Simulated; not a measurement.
Consider Ge wire along [110], 8 atoms a period, H-terminated.

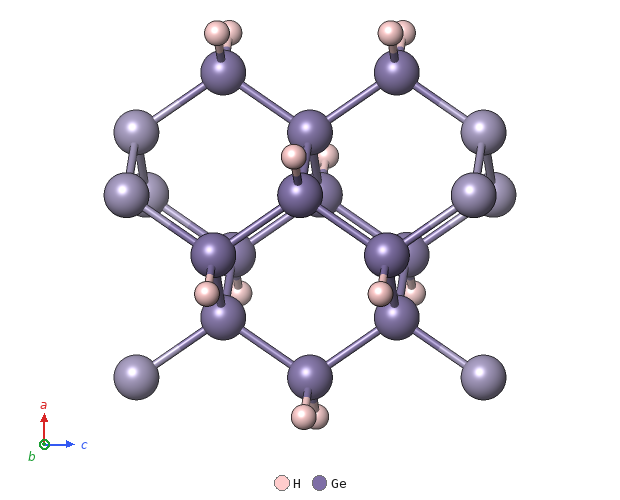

The structure (hydrogen pink, germanium purple). Some periodic images of atoms are drawn too.

The cell holds 16 atoms: 8 H and 8 Ge. Its edges and angles: a = 15.801 Å, b = 13.420 Å, c = 4.059 Å, α = 90.0°, β = 90.0°, γ = 90.0°. Vacuum lies along a and b. The structure's axis is c.

```xyz
16
Lattice="15.8010 0.0000 0.0000 0.0000 13.4200 0.0000 0.0000 0.0000 4.0595" Properties=species:S:1:pos:R:3
H     6.3067    9.9661    0.0000
H     6.3067    3.4543    0.0000
Ge    7.2033    4.7251    0.0000
H     3.4425    7.9582    2.0297
H     3.4425    5.4622    2.0297
Ge    4.3595    6.7102    2.0297
Ge    8.5980    8.6953    2.0297
Ge    8.5980    4.7251    2.0297
H     9.4947    9.9661    2.0297
H     9.4947    3.4543    2.0297
Ge   10.0506    6.7102    2.0297
Ge    5.7507    6.7102    0.0000
Ge    7.2033    8.6953    0.0000
Ge   11.4418    6.7102    0.0000
H    12.3589    7.9582    0.0000
H    12.3589    5.4622    0.0000
```

Level of theory: DFT PBE, plane waves, PAW; bands of a perfect wire; PAW set soft_1. Run with cutoff 420 eV, 1×1×20 k-mesh, Fermi-Dirac occupations, smearing width 0.05 eV, PAW set soft 1.

**Question.** What does the calculation give for the electronic bands?

The 120 valence electrons fill 60 bands exactly, which allows a gap. The path shows a direct gap of 2.00 eV (valence top at Γ, conduction bottom at Γ).

The electronic bands at the labelled points (eV, zero at the Fermi level; v1 is the highest filled band, c1 the lowest empty one):

```
point     v4     v3     v2     v1    c1    c2    c3    c4
    Γ  -2.03  -1.79  -1.64  -0.97  1.02  1.03  1.06  1.10
    Z  -2.77  -2.77  -2.73  -2.73  1.89  1.89  2.14  2.14
```

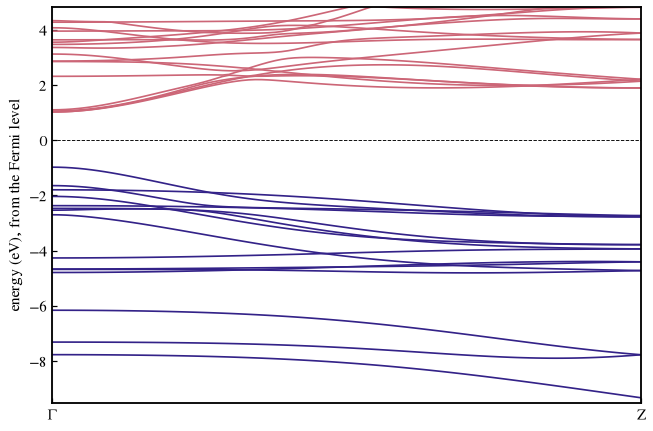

Electronic bands along the path; lines of filled and empty bands in two colours.

Measured cost: 71 s on 4 threads of Arm Neoverse V1, shared host (SCF, bands and DOS, PBE, GeH, 16 atoms, k-mesh 1×1×20, cutoff 420 eV).

[Logs are printed without paths, hosts, clocks, repeated set-up lines and the standing remarks that a program may print on its own settings, such as how far it seeks lower states.]

[Hosts, paths, dates, database ids (printed as entryN), source tags and the programs' standing remarks are cut or masked in the printed files.]
